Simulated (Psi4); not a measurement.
**Single-point calculation, with input and output: C2H4SSi**

C2H4SSi, computed with B3LYP/def2-SVPD, RKS (Psi4 1.11).

The geometry comes from this level: PBE0-D4/def2-TZVP.

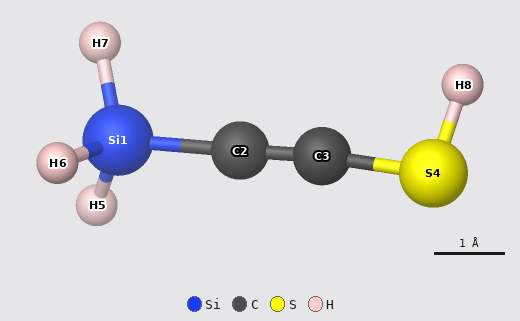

The structure as given in the input (ball-and-stick view, seen at a tilt; atoms are numbered from 1 in the order of the input). Bond lengths as drawn: C–C 1.21 Å, C–S 1.68 Å, C–Si 1.82 Å, H–S 1.35 Å and H–Si 1.48 Å.

### Results in brief

```csv
quantity,value
outcome,converged
total energy,−766.007406 hartree
basis functions,123
HOMO,−6.82 eV
LUMO,−0.98 eV
dipole moment,0.99 D
hardware,"1 thread of Intel Xeon @ 2.50GHz (Skylake/Cascade Lake), 16 GiB of memory available, shared host"
wall time,11 s
peak memory,0.78 GiB
```

### The input (calc.py)
```python
import psi4

psi4.set_memory('1600 MB')
psi4.set_num_threads(1)
psi4.core.set_output_file('c2h4ssi.out', False)

m = psi4.geometry("""
0 1
Si    -0.315300     1.472200    -0.615100
C     -0.112800    -0.194000     0.079300
C      0.040500    -1.305700     0.541200
S      0.116100    -2.848300     1.189600
H     -1.151000     1.412300    -1.840200
H     -0.967800     2.361000     0.378600
H      1.025200     2.010600    -0.955600
H      1.457300    -2.965300     1.166400
symmetry c1
""")

psi4.set_options(dict(basis='def2-SVPD', scf_type='df', guess='core'))

e_tot, wfn = psi4.energy("b3lyp", molecule=m, return_wfn=True)
print(f'b3lyp energy: {e_tot:.10f} Eh')
```

Run as:
```bash
python calc.py
```

### Log
```
=> Loading Basis Set <=

    Name: DEF2-SVPD
    Role: ORBITAL
    Keyword: BASIS

         ---------------------------------------------------------
                                   SCF
                              RKS Reference
                        1 Threads,   1525 MiB Core
         ---------------------------------------------------------

  ==> Geometry <==

    Molecular point group: c1
    Full point group: C1

    Geometry (in Angstrom), charge = 0, multiplicity = 1:

       Center              X                  Y                   Z               Mass
    ------------   -----------------  -----------------  -----------------  -----------------
         SI          -0.251533206221     2.211390080553    -0.922109426781    27.976926534650
         C           -0.049033206221     0.545190080553    -0.227709426781    12.000000000000
         C            0.104266793779    -0.566509919447     0.234190573219    12.000000000000
         S            0.179866793779    -2.109109919447     0.882590573219    31.972071174400
         H           -1.087233206221     2.151490080553    -2.147209426781     1.007825032230
         H           -0.904033206221     3.100190080553     0.071590573219     1.007825032230
         H            1.088966793779     2.749790080553    -1.262609426781     1.007825032230
         H            1.521066793779    -2.226109919447     0.859390573219     1.007825032230

  Running in c1 symmetry.

  Rotational constants: A =      2.20025  B =      0.04505  C =      0.04484 [cm^-1]
  Rotational constants: A =  65961.69912  B =   1350.58382  C =   1344.26387 [MHz]
  Nuclear repulsion =  164.721086815611926

  Charge       = 0
  Multiplicity = 1
  Electrons    = 46
  Nalpha       = 23
  Nbeta        = 23

  ==> Algorithm <==

  SCF Algorithm Type is DF.
  DIIS enabled.
  MOM disabled.
  Fractional occupation disabled.
  Guess Type is CORE.
  Energy threshold   = 1.00e-06
  Density threshold  = 1.00e-06
  Integral threshold = 1.00e-12

  ==> Primary Basis <==

  Basis Set: DEF2-SVPD
    Blend: DEF2-SVPD
    Number of shells: 53
    Number of basis functions: 123
    Number of Cartesian functions: 131
    Spherical Harmonics?: true
    Max angular momentum: 2

  ==> DFT Potential <==

   => LibXC <=

    Version 7.1.2

   => Composite Functional: B3LYP <=

    B3LYP Hyb-GGA Exchange-Correlation Functional

    Deriv               =              1
    GGA                 =           TRUE
    Meta                =          FALSE

    Exchange Hybrid     =           TRUE
    MP2 Hybrid          =          FALSE

   => Exchange Functionals <=

    0.0800   Slater exchange
    0.7200         Becke 88

   => Exact (HF) Exchange <=

    0.2000               HF

   => Correlation Functionals <=

    0.1900   Vosko, Wilk & Nusair (VWN5_RPA)
    0.8100   Lee, Yang & Parr

   => LibXC Density Thresholds  <==

    XC_HYB_GGA_XC_B3LYP:  1.00E-15

   => Molecular Quadrature <=

    Radial Scheme          =       TREUTLER
    Pruning Scheme         =           NONE
    Nuclear Scheme         =       TREUTLER

    Blocking Scheme        =         OCTREE
    BS radius alpha        =              1
    Pruning alpha          =              1
    Radial Points          =             75
    Spherical Points       =            302
    Total Points           =         174341
    Total Blocks           =           1369
    Max Points             =            256
    Max Functions          =            121
    Weights Tolerance      =       1.00E-15

   => Loading Basis Set <=

    Name: (DEF2-SVPD AUX)
    Role: JKFIT
    Keyword: DF_BASIS_SCF

  ==> Integral Setup <==

  DFHelper Memory: AOs need 0.057 GiB; user supplied 0.611 GiB.
  SCF_SUBTYPE=INCORE selected. In-core MEM_DF algorithm will be used.
  Using in-core AOs.

  ==> MemDFJK: Density-Fitted J/K Matrices <==

    J tasked:                   Yes
    K tasked:                   Yes
    wK tasked:                   No
    Memory [MiB]:               625
    Algorithm:                 Core
    Schwarz Cutoff:           1E-12
    Mask sparsity (%):       3.5957
    Fitting Condition:        1E-10

   => Auxiliary Basis Set <=

  Basis Set: (DEF2-SVPD AUX)
    Blend: DEF2-UNIVERSAL-JKFIT
    Number of shells: 150
    Number of basis functions: 478
    Number of Cartesian functions: 568
    Spherical Harmonics?: true
    Max angular momentum: 4

  Cached 100.0% of DFT collocation blocks in 0.507 [GiB].

  Minimum eigenvalue in the overlap matrix is 2.2967942879E-05.
  Reciprocal condition number of the overlap matrix is 2.9296611549E-06.
    Using symmetric orthogonalization.

  ==> Pre-Iterations <==

  SCF Guess: Core (One-Electron) Hamiltonian.

   -------------------------------------------------------
    Irrep   Nso     Nmo     Nalpha   Nbeta   Ndocc  Nsocc
   -------------------------------------------------------
     A        123     123      23      23      23       0
   -------------------------------------------------------
    Total     123     123      23      23      23       0
   -------------------------------------------------------

  ==> Iterations <==

                           Total Energy        Delta E     RMS |[F,P]|

   @DF-RKS iter   1:  -737.02295629704975   -7.37023e+02   3.74377e-02 DIIS/ADIIS
   @DF-RKS iter   2:  -711.95437447617871    2.50686e+01   3.69234e-02 DIIS/ADIIS
   @DF-RKS iter   3:  -754.19475422468338   -4.22404e+01   1.93453e-02 DIIS/ADIIS
   @DF-RKS iter   4:  -748.18820737158899    6.00655e+00   2.93044e-02 DIIS/ADIIS
   @DF-RKS iter   5:  -765.09962172380926   -1.69114e+01   8.49419e-03 DIIS/ADIIS
   @DF-RKS iter   6:  -765.50032018464071   -4.00698e-01   6.89151e-03 DIIS/ADIIS
   @DF-RKS iter   7:  -765.96459922315830   -4.64279e-01   2.32610e-03 DIIS/ADIIS
   @DF-RKS iter   8:  -765.99754075501301   -3.29415e-02   9.49448e-04 DIIS/ADIIS
   @DF-RKS iter   9:  -766.00646707206158   -8.92632e-03   2.69299e-04 DIIS/ADIIS
   @DF-RKS iter  10:  -766.00726564208014   -7.98570e-04   1.07529e-04 DIIS/ADIIS
   @DF-RKS iter  11:  -766.00737340479293   -1.07763e-04   5.26255e-05 DIIS
   @DF-RKS iter  12:  -766.00740541647099   -3.20117e-05   8.63657e-06 DIIS
   @DF-RKS iter  13:  -766.00740611523497   -6.98764e-07   1.37344e-06 DIIS
   @DF-RKS iter  14:  -766.00740614017184   -2.49369e-08   2.39699e-07 DIIS
  Energy and wave function converged.

  ==> Post-Iterations <==

   Electrons on quadrature grid:
      Ntotal   =   46.0000061379 ; deviation = 6.138e-06

    Orbital Energies [Eh]
    ---------------------

    Doubly Occupied:

       1A    -88.903682     2A    -66.132790     3A    -10.221810
       4A    -10.183528     5A     -7.992807     6A     -5.962422
       7A     -5.958473     8A     -5.952362     9A     -5.297499
      10A     -3.660045    11A     -3.659003    12A     -3.658897
      13A     -0.825336    14A     -0.726454    15A     -0.575069
      16A     -0.511440    17A     -0.420979    18A     -0.402436
      19A     -0.371302    20A     -0.364444    21A     -0.346086
      22A     -0.293533    23A     -0.250499

    Virtual:

      24A     -0.035989    25A     -0.006066    26A     -0.005693
      27A      0.011586    28A      0.021078    29A      0.028637
      30A      0.053796    31A      0.057711    32A      0.060943
      33A      0.067012    34A      0.078014    35A      0.099111
      36A      0.128113    37A      0.131506    38A      0.137815
      39A      0.143571    40A      0.153706    41A      0.153995
      42A      0.164928    43A      0.198258    44A      0.213792
      45A      0.224917    46A      0.226140    47A      0.242937
      48A      0.244856    49A      0.263764    50A      0.279979
      51A      0.280608    52A      0.283892    53A      0.290679
      54A      0.305147    55A      0.305655    56A      0.316521
      57A      0.326289    58A      0.326430    59A      0.353181
      60A      0.360919    61A      0.387728    62A      0.398043
      63A      0.415958    64A      0.433408    65A      0.455930
      66A      0.466481    67A      0.466899    68A      0.480670
      69A      0.513723    70A      0.531863    71A      0.553870
      72A      0.604869    73A      0.625719    74A      0.633965
      75A      0.654374    76A      0.658046    77A      0.717109
      78A      0.737663    79A      0.740168    80A      0.759618
      81A      0.780874    82A      0.789902    83A      0.798452
      84A      0.811122    85A      0.855956    86A      0.905851
      87A      0.942348    88A      0.980152    89A      0.994791
      90A      1.024709    91A      1.037650    92A      1.056872
      93A      1.076936    94A      1.084174    95A      1.135865
      96A      1.142299    97A      1.168847    98A      1.221983
      99A      1.249318   100A      1.439172   101A      1.563649
     102A      1.581015   103A      1.590322   104A      1.607330
     105A      1.667526   106A      1.677177   107A      1.688420
     108A      1.723868   109A      1.735913   110A      1.791075
     111A      1.809137   112A      1.889995   113A      1.901118
     114A      2.033459   115A      2.034093   116A      2.048179
     117A      2.222882   118A      2.259665   119A      2.262457
     120A      2.569651   121A      2.587586   122A      2.632662
     123A      3.247784

    Final Occupation by Irrep:
              A
    DOCC [    23 ]
    NA   [    23 ]
    NB   [    23 ]

  @DF-RKS Final Energy:  -766.00740614017184

   => Energetics <=

    Nuclear Repulsion Energy =            164.7210868156119261
    One-Electron Energy =               -1382.2480574400242403
    Two-Electron Energy =                 498.9956683471618248
    DFT Exchange-Correlation Energy =     -47.4761038629212209
    Empirical Dispersion Energy =           0.0000000000000000
    VV10 Nonlocal Energy =                  0.0000000000000000
    Total Energy =                       -766.0074061401717245

Computation Completed

Properties will be evaluated at   0.000000,   0.000000,   0.000000 [a0]

Properties computed using the SCF density matrix

 Multipole Moments:

 ------------------------------------------------------------------------------------
     Multipole            Electronic (a.u.)      Nuclear  (a.u.)        Total (a.u.)
 ------------------------------------------------------------------------------------

 L = 1.  Multiply by 2.5417464519 to convert [e a0] to [Debye]
 Dipole X            :         -0.2425279            0.5793381            0.3368102
 Dipole Y            :         -5.5960649            5.4067780           -0.1892869
 Dipole Z            :          2.3822384           -2.3206472            0.0615912
 Magnitude           :                                                    0.3912341

 ------------------------------------------------------------------------------------

	total time  =          9 seconds =       0.15 minutes
```

### Standard output
```
b3lyp energy: -766.0074061402 Eh
```

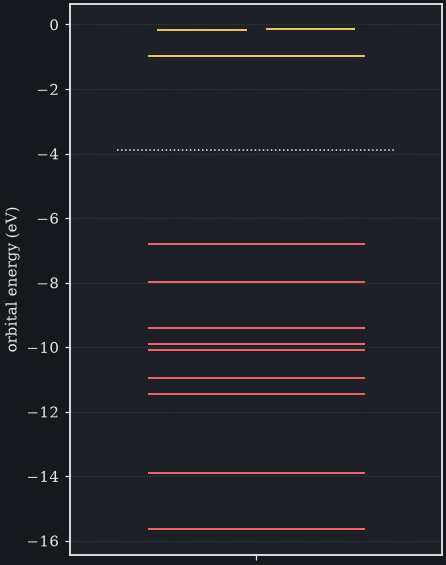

Orbital energies near the frontier; the dotted line parts filled from empty levels, and levels within 0.02 eV of each other stand side by side. Highest filled −6.82 eV, lowest empty −0.98 eV, 5.84 eV apart.
